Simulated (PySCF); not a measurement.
## Run report: C6H3F3, excited-state calculation

C6H3F3 (1,2,4-trifluorobenzene), computed with TDDFT CAM-B3LYP/def2-SVPD, vertical, gas phase, core orbitals frozen in the response (PySCF 2.14.0).

The geometry comes from this level: PBE0-D3(BJ)/def2-SVP.

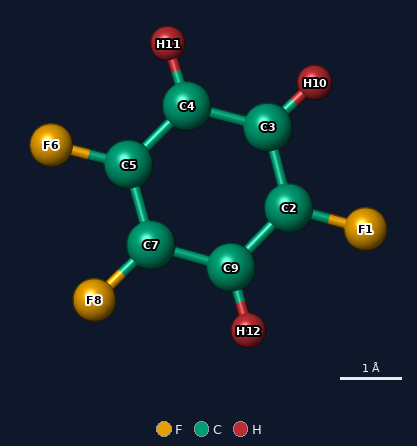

*The structure (ball-and-stick view, seen on its broad side; atoms are numbered from 1 in the order of the input).*

Input file
```
{"job": {"kind": "uv", "xc": "CAM-B3LYP", "basis": "def2-SVPD", "nstates": 6, "ntriplets": 0}, "charge": 0, "multiplicity": 1}
F     -2.207846     1.568508     0.208261
C     -1.135052     0.789982     0.104363
C     -1.294910    -0.588192     0.041869
C     -0.161876    -1.393355    -0.067335
C      1.100550    -0.820774    -0.111987
F      2.187671    -1.574518    -0.216517
C      1.238476     0.567300    -0.046656
F      2.451978     1.095608    -0.088723
C      0.122356     1.384419     0.061152
H     -2.297010    -1.016992     0.078750
H     -0.242945    -2.480652    -0.119024
H      0.235611     2.467924     0.110284
```

The first line tells a small driver script what to run in PySCF; the rest is the geometry in Å.

Hardware: 1 CPU thread, shared host.

Command:
```bash
OMP_NUM_THREADS=1 python <driver script> task.json out
```

The program's output
```
coarse grid: 11640 points
cycle   1  E = -529.2150483793  dE =  1.867e+00  |g| = 7.186e-01  |ddm| = 7.666e+00
cycle   2  E = -529.1849882423  dE =  3.006e-02  |g| = 8.832e-01  |ddm| = 1.933e+00
cycle   3  E = -529.3120393318  dE = -1.271e-01  |g| = 7.797e-02  |ddm| = 1.220e+00
cycle   4  E = -529.3129875733  dE = -9.482e-04  |g| = 3.081e-02  |ddm| = 1.861e-01
cycle   5  E = -529.3131868141  dE = -1.992e-04  |g| = 9.498e-03  |ddm| = 8.082e-02
cycle   6  E = -529.3132072302  dE = -2.042e-05  |g| = 1.264e-03  |ddm| = 3.169e-02
cycle   7  E = -529.3132076843  dE = -4.541e-07  |g| = 6.869e-04  |ddm| = 3.812e-03
final grid: 118176 points
cycle   8  E = -529.3955620680  dE = -3.250e-05  |g| = 4.688e-03  |ddm| = 1.350e-01
cycle   9  E = -529.3955598196  dE =  2.248e-06  |g| = 6.142e-03  |ddm| = 1.653e-02
cycle  10  E = -529.3955660632  dE = -6.244e-06  |g| = 2.695e-04  |ddm| = 7.655e-03
cycle  11  E = -529.3955660764  dE = -1.320e-08  |g| = 1.293e-04  |ddm| = 8.698e-04
cycle  12  E = -529.3955660801  dE = -3.631e-09  |g| = 3.445e-05  |ddm| = 3.426e-04
cycle  13  E = -529.3955660803  dE = -2.526e-10  |g| = 1.134e-05  |ddm| = 6.422e-05
```

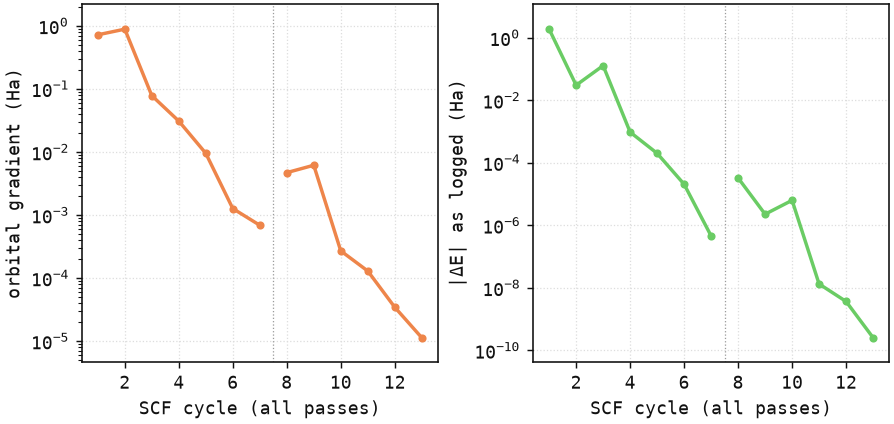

*Convergence of the self-consistent field: orbital gradient and size of the energy change against the SCF cycle. The dotted line marks the change from a coarse to the final integration grid.*

The first 7 cycles use a coarse grid, the final grid takes over at cycle 8, and the field converges after 13 cycles in all.

```
converged SCF energy = -529.3955660803

Static polarisability (au): isotropic 68.158, principal 41.384 79.768 83.321

Singlet excitations
state   eV       nm        f      main configurations
  1   5.2961    234.1   0.03174   H->L 0.77, H-1->L+1 0.22
  2   6.1986    200.0   0.00042   H->L+1 0.53, H-1->L 0.47
  3   6.8488    181.0   0.00204   H->L+2 0.86
  4   7.1028    174.6   0.56813   H-1->L 0.51, H->L+1 0.45
  5   7.2661    170.6   0.55976   H-1->L+1 0.75, H->L 0.21
  6   7.3694    168.2   0.00456   H->L+3 0.87
```

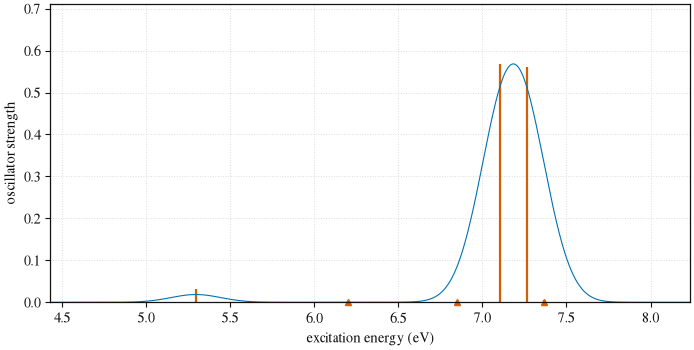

*Computed excitations as sticks (degenerate states added up, dark ones marked on the axis), with a Gaussian envelope of 0.35 eV full width at half maximum, scaled to the tallest.*

Of the 6 states the lowest lies at 5.30 eV (f = 0.032); the strongest line is at 7.10 eV, or 175 nm (f = 0.568).

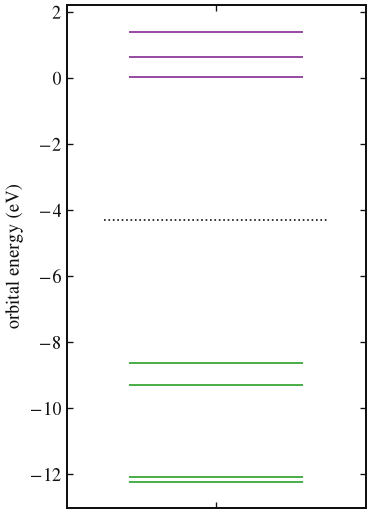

*Orbital energies near the frontier; the dotted line parts filled from empty levels, and levels within 0.02 eV of each other stand side by side.*

Highest filled −8.65 eV, lowest empty 0.04 eV, 8.69 eV apart.

Summary

| quantity | value |
| --- | --- |
| outcome | converged |
| total energy | −529.395566 hartree |
| HOMO | −8.65 eV |
| LUMO | 0.04 eV |
| dipole moment | 1.50 D |
| mean polarisability | 68.16 a.u. |
| lowest excitation | 5.30 eV |
| wall time | 31 s |
| peak memory | 1 GiB |
